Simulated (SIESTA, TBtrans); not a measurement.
# Green-function transport: 9 atomic layers of AlAs(001), As-terminated, between Fe(100) leads (relaxed at zero bias, lead layers held), part 3 of 4

Aim: how much does the transmission of 9 atomic layers of AlAs(001), As-terminated, between Fe(100) leads (relaxed at zero bias, lead layers held) hang on the level of theory, and what does each level cost? The current runs along the third cell vector; the first and last atoms are layers of the leads.

SIESTA 5.4.2 and TBtrans 5.4.2; PBE, numerical atomic orbitals (DZP), PseudoDojo norm-conserving files converted to PSML; other levels are named step by step (the session's first sound run).

So far. Step 3 (One principal layer of the lead): SIESTA lists orbital radii in bohr. The longest on the lead's atoms, 6.58 bohr, is 3.48 Å, so two such orbitals overlap up to 6.96 Å; the nearest atoms of layers two apart are 10.11 Å apart. The projectors of the pseudopotentials let the Hamiltonian reach a little farther than the overlap. Step 4 (The junction at zero bias, case PBE, DZP, periodic): This run is periodic; the leads' self-energies come in only at the next step.

## (5) Transmission at zero bias, case PBE, DZP, periodic

This step: PBE, numerical atomic orbitals (DZP), PseudoDojo norm-conserving files converted to PSML; Hamiltonian of the periodic cell between leads' self-energies (TBtrans 5.4.2).

T(E) comes from the Green function of the saved Hamiltonian with both leads attached, energy by energy.

The input, TBT.fdf:

```
TS.Voltage 0 eV
TBT.HS DEV.TSHS
%block TBT.k
  12 0 0 0.0
  0 12 0 0.0
  0 0 1 0.0
%endblock TBT.k
%block TBT.Contour.line
  from -1.02 eV to 1.02 eV
  delta 0.04 eV
  method mid-rule
%endblock TBT.Contour.line
TBT.T.Bulk true
TBT.DOS.Gf true
TBT.T.Eig 0
TBT.Elecs.Eta 0.0001 eV
%include DEV.fdf
```

The run is started by

```
> OMP_NUM_THREADS=1 mpirun -n 4 tbtrans TBT.fdf > periodic.tbt0.out
```

The program printed:

```text
[set-up: chosen lines alone; mixer, timer, moment and ruler lines and repeats of a warning are left out throughout]
                           *  WELCOME TO TBtrans  *
reinit: Reading from file TBT.fdf
reinit: System Label: DEV
tbt: Number of transport k-points = 74
tbt: Electronic temperature (reference)             =  300.0000 K
tbt: No applied bias
tbt:           >> Electrodes <<
tbt: >> Left
tbt:   Chemical shift                               =    0.000000 eV
tbt:   Electronic temperature                       =  300.000000 K
tbt:   Electrode self-energy imaginary Eta          =  0.1000E-03 eV
tbt: >> Right
tbt:   Chemical shift                               =    0.000000 eV
tbt:   Electronic temperature                       =  300.000000 K
tbt:   Electrode self-energy imaginary Eta          =  0.1000E-03 eV
ts:              >> TBtrans contour <<
 Left principal cell is perfect!
 Right principal cell is perfect!
Region (19): [A]-device
  [ 13 -- 31 ]
  [ 1 -- 12 ]
  [ 13 -- 18 ]
  [ 32 -- 43 ]
  [ 24 -- 31 ]
Region (4): [TRI] device region
tbt: [memory] sum of electrode and sparse: 21.386 MB
tbt: Estimated file size of DEV.TBT_UP.nc: 11.398 MB
[...]
Currents (ensure entire Fermi function window):
Left -> Right, V [V] / I [A]:  0.00000     V /  0.00000     A
Left -> Right, V [V] / P [W]:  0.00000     V /  0.00000     W
[...]
tbt: Estimated file size of DEV.TBT_DN.nc: 11.398 MB
[...]
Currents (ensure entire Fermi function window):
Left -> Right, V [V] / I [A]:  0.00000     V /  0.00000     A
Left -> Right, V [V] / P [W]:  0.00000     V /  0.00000     W
```

Wall time 53 min (4 MPI ranks of Intel Xeon Platinum 8175M at 2.50GHz (Skylake/Cascade Lake), shared host); peak memory 0.38 GiB.

This step gave:

```yaml
transmission_of_spin_up: 0.01894
transmission_of_spin_down: 0.005277
open_channels_spin_up: 4.037
open_channels_spin_down: 1.735
conductance: 0.01572 G₀
conductance_per_area: 7.61e12 S/m²
```

Each spin. Transmission against energy, zero at the Fermi level:

```csv
energy (eV),up,down
-1.000,0.0301,0.00278
-0.960,0.0503,0.00205
-0.880,0.0365,0.00173
-0.760,0.0310,0.00227
-0.640,0.0259,0.00548
-0.520,0.0209,0.00994
-0.400,0.0249,0.0329
-0.280,0.0252,0.0463
-0.160,0.0190,0.00916
-0.040,0.0202,0.0209
0.000,0.0189,0.00528
0.040,0.0201,0.0133
0.160,0.0224,0.0552
0.280,0.0184,0.0132
0.400,0.0368,0.00901
0.520,0.0409,0.0207
0.640,0.0401,0.0116
0.760,0.0393,0.00903
0.880,0.0691,0.0224
0.960,0.0965,0.0277
1.000,0.0895,0.0416
```

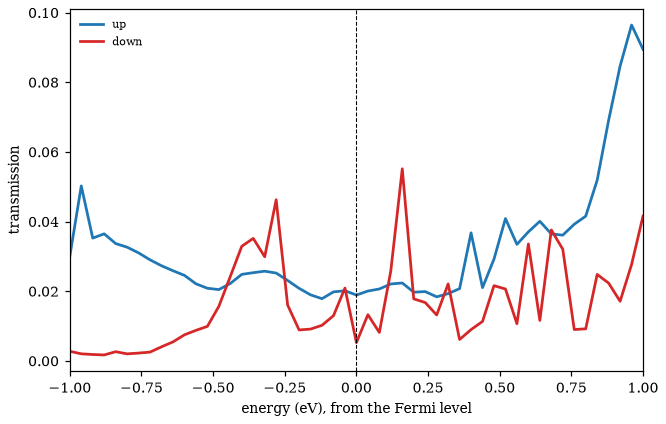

Transmission, plotted against energy.

At the mean Fermi level; k in fractions of b1, b2. Transmission by k, spin up, the first 40 of 74 rows:

| k1 | k2 | weight | t |
| --- | --- | --- | --- |
| -0.4167 | 0 | 0.01389 | 0.0432 |
| -0.3333 | 0 | 0.01389 | 0.0547 |
| -0.25 | 0 | 0.01389 | 0.04158 |
| -0.1667 | 0 | 0.01389 | 0.005868 |
| -0.08333 | 0 | 0.01389 | 0.09795 |
| 0 | 0 | 0.006944 | 0.1644 |
| 0.5 | 0 | 0.006944 | 0.04224 |
| -0.4167 | 0.08333 | 0.01389 | 0.01884 |
| -0.3333 | 0.08333 | 0.01389 | 0.02783 |
| -0.25 | 0.08333 | 0.01389 | 0.02821 |
| -0.1667 | 0.08333 | 0.01389 | 0.01179 |
| -0.08333 | 0.08333 | 0.01389 | 0.09081 |
| 0 | 0.08333 | 0.01389 | 0.09806 |
| 0.08333 | 0.08333 | 0.01389 | 0.09081 |
| 0.1667 | 0.08333 | 0.01389 | 0.01179 |
| 0.25 | 0.08333 | 0.01389 | 0.02821 |
| 0.3333 | 0.08333 | 0.01389 | 0.02783 |
| 0.4167 | 0.08333 | 0.01389 | 0.01884 |
| 0.5 | 0.08333 | 0.01389 | 0.0186 |
| -0.4167 | 0.1667 | 0.01389 | 0.001449 |
| -0.3333 | 0.1667 | 0.01389 | 0.005692 |
| -0.25 | 0.1667 | 0.01389 | 0.01247 |
| -0.1667 | 0.1667 | 0.01389 | 0.01851 |
| -0.08333 | 0.1667 | 0.01389 | 0.01221 |
| 0 | 0.1667 | 0.01389 | 0.005935 |
| 0.08333 | 0.1667 | 0.01389 | 0.01221 |
| 0.1667 | 0.1667 | 0.01389 | 0.01851 |
| 0.25 | 0.1667 | 0.01389 | 0.01247 |
| 0.3333 | 0.1667 | 0.01389 | 0.005692 |
| 0.4167 | 0.1667 | 0.01389 | 0.001449 |
| 0.5 | 0.1667 | 0.01389 | 0.004289 |
| -0.4167 | 0.25 | 0.01389 | 0.002941 |
| -0.3333 | 0.25 | 0.01389 | 0.001908 |
| -0.25 | 0.25 | 0.01389 | 0.001343 |
| -0.1667 | 0.25 | 0.01389 | 0.01335 |
| -0.08333 | 0.25 | 0.01389 | 0.02763 |
| 0 | 0.25 | 0.01389 | 0.04155 |
| 0.08333 | 0.25 | 0.01389 | 0.02763 |
| 0.1667 | 0.25 | 0.01389 | 0.01335 |
| 0.25 | 0.25 | 0.01389 | 0.001343 |

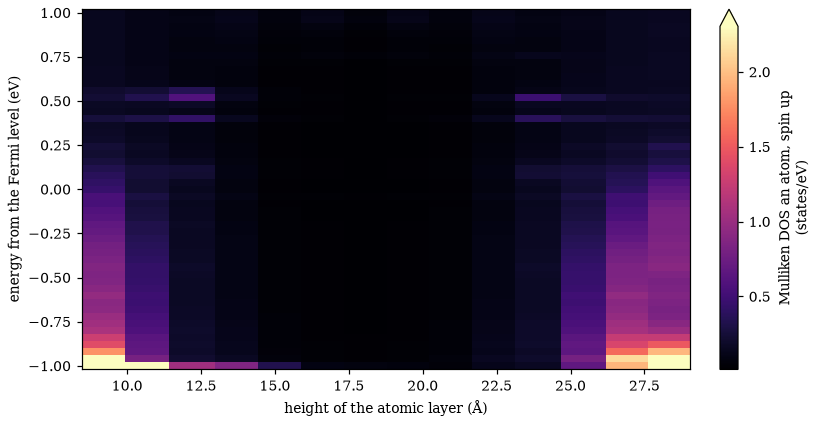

Mulliken DOS an atom, spin up over height of the atomic layer and energy from the Fermi level.

At the mean Fermi level; k in fractions of b1, b2. Transmission by k, spin down, the first 40 of 74 rows:

```csv
k1,k2,weight,t
-0.4167,0,0.01389,0.002713
-0.3333,0,0.01389,6.62e-5
-0.25,0,0.01389,0.002707
-0.1667,0,0.01389,0.001524
-0.08333,0,0.01389,0.027
0,0,0.006944,6.80e-4
0.5,0,0.006944,0.02061
-0.4167,0.08333,0.01389,0.00502
-0.3333,0.08333,0.01389,0.00159
-0.25,0.08333,0.01389,1.39e-4
-0.1667,0.08333,0.01389,2.24e-4
-0.08333,0.08333,0.01389,2.52e-4
0,0.08333,0.01389,0.02673
0.08333,0.08333,0.01389,2.52e-4
0.1667,0.08333,0.01389,2.24e-4
0.25,0.08333,0.01389,1.39e-4
0.3333,0.08333,0.01389,0.00159
0.4167,0.08333,0.01389,0.00502
0.5,0.08333,0.01389,5.84e-4
-0.4167,0.1667,0.01389,1.58e-4
-0.3333,0.1667,0.01389,1.68e-4
-0.25,0.1667,0.01389,6.95e-5
-0.1667,0.1667,0.01389,9.13e-5
-0.08333,0.1667,0.01389,2.27e-4
0,0.1667,0.01389,0.001478
0.08333,0.1667,0.01389,2.27e-4
0.1667,0.1667,0.01389,9.13e-5
0.25,0.1667,0.01389,6.95e-5
0.3333,0.1667,0.01389,1.68e-4
0.4167,0.1667,0.01389,1.58e-4
0.5,0.1667,0.01389,0.001789
-0.4167,0.25,0.01389,3.24e-5
-0.3333,0.25,0.01389,4.29e-5
-0.25,0.25,0.01389,9.46e-7
-0.1667,0.25,0.01389,6.85e-5
-0.08333,0.25,0.01389,1.52e-4
0,0.25,0.01389,0.003429
0.08333,0.25,0.01389,1.52e-4
0.1667,0.25,0.01389,6.85e-5
0.25,0.25,0.01389,9.46e-7
```

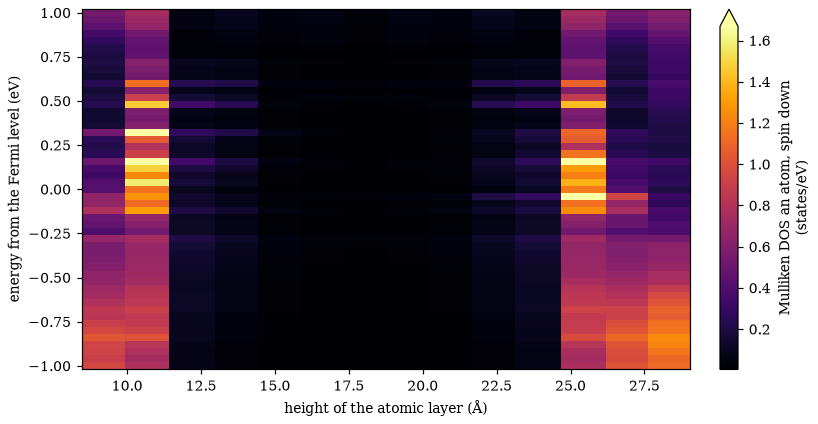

Mulliken DOS an atom, spin down over height of the atomic layer and energy from the Fermi level.

Each spin. The open channels of the lead by energy, zero at the Fermi level:

```
energy (eV)    up  down
     -1.000  5.36  4.30
     -0.800  5.14  5.37
     -0.600  4.65  4.98
     -0.400  4.62  3.68
     -0.200  4.18  2.15
      0.000  4.04  1.73
      0.200  2.66  1.57
      0.400  1.98  1.73
      0.600  2.13  1.83
      0.800  2.19  2.52
      1.000  2.27  3.75
```

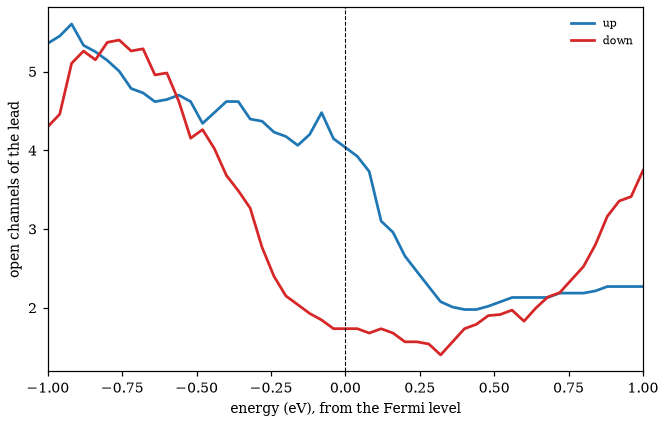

Open channels of the lead against energy.

The density of states has structure finer than the step of the table below, so its rows give means over 0.2 eV, whole bins alone (the curve runs from -1 to 1 eV). Peaks (eV: height): up 0.40: 3.85, 0.52: 3.99; down -0.84: 11.0, -0.12: 9.69, -0.04: 11.4, 0.04: 8.59, 0.16: 12.1, 0.32: 9.83, 0.48: 8.52.

Each spin; device region. The density of states by energy, zero at the Fermi level; means over each step; values in states/eV:

| energy (eV) | up | down |
| --- | --- | --- |
| -0.8 | 10.0 | 10.1 |
| -0.6 | 7.90 | 8.70 |
| -0.4 | 7.27 | 7.13 |
| -0.2 | 6.01 | 6.58 |
| 0.0 | 4.66 | 8.61 |
| 0.2 | 2.87 | 7.59 |
| 0.4 | 2.55 | 5.52 |
| 0.6 | 2.34 | 5.10 |
| 0.8 | 1.90 | 4.11 |

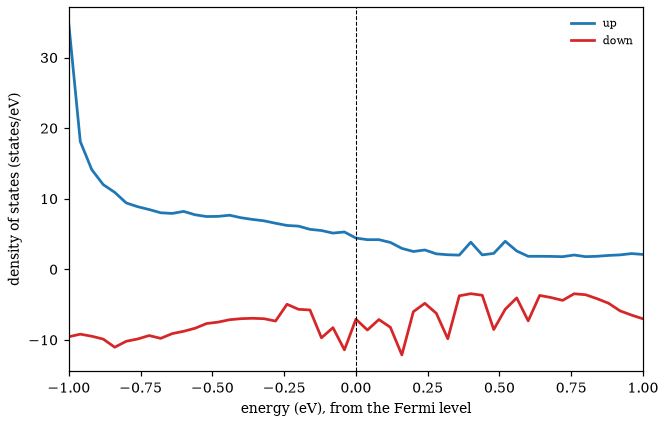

Density of states against energy. Down spins are drawn negative.

The conductance is 0.0157 G0. That is a thermal mean; T at the Fermi level itself gives 0.0121 G0, and T(E) is not smooth near it. By hand: With G0 = 2e²/h = 77.48 µS, G = 0.0157 × 77.48 µS = 1.22 µS, a resistance of 821 kΩ a cell. Per area that is a resistance of 0.131 Ω µm². The largest transmission for spin up lies at normal incidence, 0.16. The largest transmission for spin down lies at k = (-0.42, 0.42), 0.090.

## (6) The junction at zero bias, case basis SZP

This step: PBE, numerical atomic orbitals (SZP), PseudoDojo norm-conserving files converted to PSML; periodic run of the junction (SIESTA 5.4.2).

Changed here: basis SZP. A smaller basis is cheaper as a rule and a larger one more complete; the conductance shows what that is worth. The electrode was run again at this level first.

The input, DEV.fdf:

```
SystemLabel DEV
NumberOfAtoms 43
NumberOfSpecies 3
%block ChemicalSpeciesLabel
  1 26 Fe
  2 33 As
  3 13 Al
%endblock ChemicalSpeciesLabel
LatticeConstant 1.0 Ang
%block LatticeVectors
  4.002224 0.000000 0.000000
  0.000000 4.002224 0.000000
  0.000000 0.000000 37.514556
%endblock LatticeVectors
AtomicCoordinatesFormat Ang
%block AtomicCoordinatesAndAtomicSpecies
  0.000000 0.000000 0.707500 1
  2.001112 2.001112 0.707500 1
  2.001112 0.000000 2.122500 1
  0.000000 2.001112 2.122500 1
  0.000000 0.000000 3.537500 1
  2.001112 2.001112 3.537500 1
  2.001112 0.000000 4.952500 1
  0.000000 2.001112 4.952500 1
  0.000000 0.000000 6.367500 1
  2.001112 2.001112 6.367500 1
  2.001112 0.000000 7.782500 1
  0.000000 2.001112 7.782500 1
  0.000000 0.000000 9.188491 1
  2.001112 2.001112 9.187571 1
  2.001112 0.000000 10.611694 1
  0.000000 2.001112 10.654998 1
  0.000000 0.000000 12.212506 2
  2.001112 0.000000 13.720905 3
  2.001112 2.001112 15.145440 2
  0.000000 2.001112 16.599780 3
  0.000000 0.000000 18.049361 2
  2.001112 0.000000 19.499786 3
  2.001112 2.001112 20.954330 2
  0.000000 2.001112 22.378866 3
  0.000000 0.000000 23.887331 2
  2.001112 0.000000 25.444869 1
  0.000000 2.001112 25.486941 1
  0.000000 0.000000 26.910763 1
  2.001112 2.001112 26.911615 1
  2.001112 0.000000 28.321822 1
  0.000000 2.001112 28.324469 1
  0.000000 0.000000 29.732056 1
  2.001112 2.001112 29.732056 1
  2.001112 0.000000 31.147056 1
  0.000000 2.001112 31.147056 1
  0.000000 0.000000 32.562056 1
  2.001112 2.001112 32.562056 1
  2.001112 0.000000 33.977056 1
  0.000000 2.001112 33.977056 1
  0.000000 0.000000 35.392056 1
  2.001112 2.001112 35.392056 1
  2.001112 0.000000 36.807056 1
  0.000000 2.001112 36.807056 1
%endblock AtomicCoordinatesAndAtomicSpecies
%block DM.InitSpin
  1 2.50
  2 2.50
  3 2.50
  4 2.50
  5 2.50
  6 2.50
  7 2.50
  8 2.50
  9 2.50
  10 2.50
  11 2.50
  12 2.50
  13 2.50
  14 2.50
  15 2.50
  16 2.50
  26 2.50
  27 2.50
  28 2.50
  29 2.50
  30 2.50
  31 2.50
  32 2.50
  33 2.50
  34 2.50
  35 2.50
  36 2.50
  37 2.50
  38 2.50
  39 2.50
  40 2.50
  41 2.50
  42 2.50
  43 2.50
%endblock DM.InitSpin
XC.Functional GGA
XC.Authors PBE
PAO.BasisSize SZP
PAO.EnergyShift 0.01 Ry
PAO.SplitNorm 0.15
Mesh.Cutoff 300 Ry
ElectronicTemperature 300 K
Spin polarized
MaxSCFIterations 200
SCF.MustConverge true
SCF.DM.Tolerance 0.0001
SCF.H.Tolerance 0.001 eV
SCF.Mixer.Method Pulay
SCF.Mixer.Weight 0.05
SCF.Mixer.History 10
WriteMullikenPop 1
%block kgrid.MonkhorstPack
  6 0 0 0.0
  0 6 0 0.0
  0 0 2 0.0
%endblock kgrid.MonkhorstPack
%block TS.Elecs
  Left
  Right
%endblock TS.Elecs
%block TS.Elec.Left
  HS ELEC.TSHS
  DM-init bulk
  chemical-potential Left
  semi-inf-direction -A3
  electrode-position 1
  bulk true
  Eta 0.0001 eV
  Out-of-core true
  tbt.Out-of-core false
%endblock TS.Elec.Left
%block TS.Elec.Right
  HS ELEC.TSHS
  DM-init bulk
  chemical-potential Right
  semi-inf-direction +A3
  electrode-position end -1
  bulk true
  Eta 0.0001 eV
  Out-of-core true
  tbt.Out-of-core false
%endblock TS.Elec.Right
%block TS.ChemPots
  Left
  Right
%endblock TS.ChemPots
%block TS.ChemPot.Left
  mu V/2
  contour.eq
    begin
      C-Left
      T-Left
    end
%endblock TS.ChemPot.Left
%block TS.Contour.C-Left
  part circle
  from -110.0 eV + V/2 to -10 kT + V/2
  points 40
  method g-legendre
%endblock TS.Contour.C-Left
%block TS.Contour.T-Left
  part tail
  from prev to inf
  points 10
  method g-fermi
%endblock TS.Contour.T-Left
%block TS.ChemPot.Right
  mu -V/2
  contour.eq
    begin
      C-Right
      T-Right
    end
%endblock TS.ChemPot.Right
%block TS.Contour.C-Right
  part circle
  from -110.0 eV - V/2 to -10 kT - V/2
  points 40
  method g-legendre
%endblock TS.Contour.C-Right
%block TS.Contour.T-Right
  part tail
  from prev to inf
  points 10
  method g-fermi
%endblock TS.Contour.T-Right
TS.Elecs.Neglect.Principal true
TS.Contours.Eq.Pole 2.5 eV
%block TS.Contours.nEq
  neq
%endblock TS.Contours.nEq
%block TS.Contour.nEq.neq
  part line
  from -|V|/2 - 5 kT to |V|/2 + 5 kT
  delta 0.02 eV
  method mid-rule
%endblock TS.Contour.nEq.neq
Diag.ParallelOverK true
SaveElectrostaticPotential true
DM.UseSaveDM true
SolutionMethod diagon
TS.HS.Save true
```

The run is started by

```
> OMP_NUM_THREADS=1 mpirun -n 4 siesta DEV.fdf > szp.scf0.out
```

The program printed:

```text
[...]
initatomlists: Number of atoms, orbitals, and projectors:     43   548   774
siesta: k-grid: Number of k-points = 46
Attempting to read DM from file... Failed...
InitMesh: MESH = 48 x 48 x 400 = 921600
[...]
iscf     Eharris(eV)        E_KS(eV)     FreeEng(eV)     dDmax    Ef(eV) dHmax(eV)
[...]
scf:   66  -130585.860513  -130585.860510  -130585.948349  0.000014 -3.931494  0.001137
   scf:   67  -130585.860518  -130585.860513  -130585.948349  0.000107 -3.931475  0.000842
   scf:   68  -130585.860514  -130585.860514  -130585.948350  0.000039 -3.931474  0.001003
   scf:   69  -130585.860509  -130585.860512  -130585.948350  0.000011 -3.931483  0.000722
[...]
SCF Convergence by DM+H criterion
max |DM_out - DM_in|         :     0.0000105410
max |H_out - H_in|      (eV) :     0.0007221798
SCF cycle converged after 69 iterations
siesta:         Total = -130585.860512
siesta:         Fermi =      -3.931483
Job completed
```

It took 22 min on 4 MPI ranks; peak memory 1.6 GiB.

This step gave:

| Item | Value |
| --- | --- |
| free energy | -130585.9484 eV |
| Fermi energy | -3.931 eV |
| orbitals | 548 |

Mulliken moment by element, in μB:

| element | atoms | mean | spread (r.m.s.) | least | largest |
| --- | --- | --- | --- | --- | --- |
| Fe | 34 | 2.23 | 0.20 | 2.10 | 2.77 |
| As | 5 | -0.04 | 0.05 | -0.10 | 0.01 |
| Al | 4 | 0.02 | 0.02 | 0.01 | 0.04 |

The atoms farthest from the mean of their element:

```csv
atom,"x, y, z (Å)",Mulliken moment (μB)
Fe27,"0.00, 2.00, 25.49",2.77
Fe15,"2.00, 0.00, 10.61",2.77
Fe16,"0.00, 2.00, 10.65",2.73
Fe26,"2.00, 0.00, 25.44",2.73
Fe29,"2.00, 2.00, 26.91",2.37
Fe33,"2.00, 2.00, 29.73",2.10
Fe14,"2.00, 2.00, 9.19",2.36
Fe3,"2.00, 0.00, 2.12",2.11
```

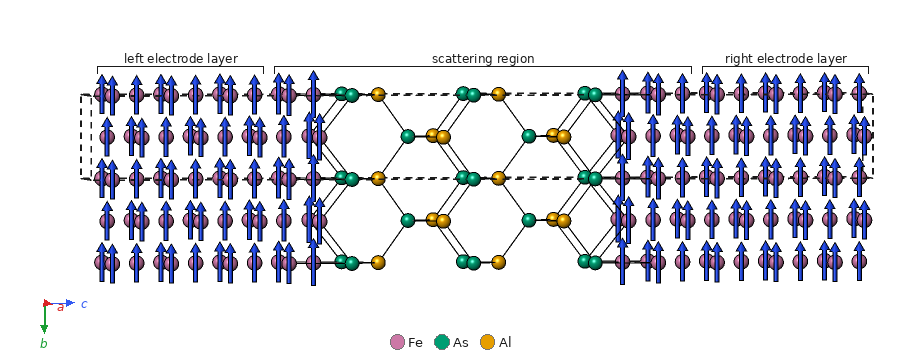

Mulliken moment as arrows, the longest 2.77 μB. Up and down stand for the sign. Arrows give size and sign along the axis of quantisation, drawn up and down the page. 1×2×1 cells are drawn. Some periodic images of atoms are drawn too.

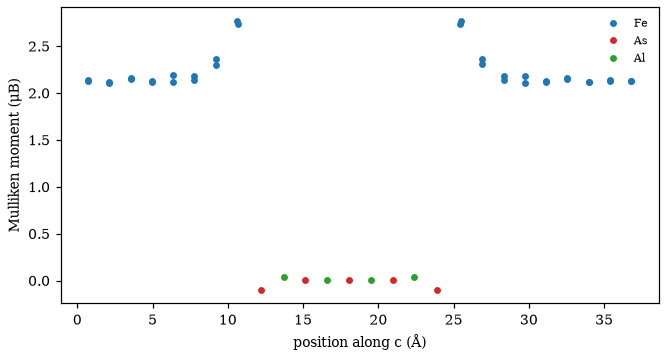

Mulliken moment along the cell.

(Part 3 of 4 ends here.)

[Logs are printed without paths, hosts, clocks, repeated set-up lines and the standing remarks that a program may print on its own settings, such as how far it seeks lower states.]

[Hosts, paths, dates, database ids (printed as entryN), source tags and the programs' standing remarks are cut or masked in the printed files.]

[The hand estimate by Mott's formula is printed only where it lies within 25 % of the full integral.]
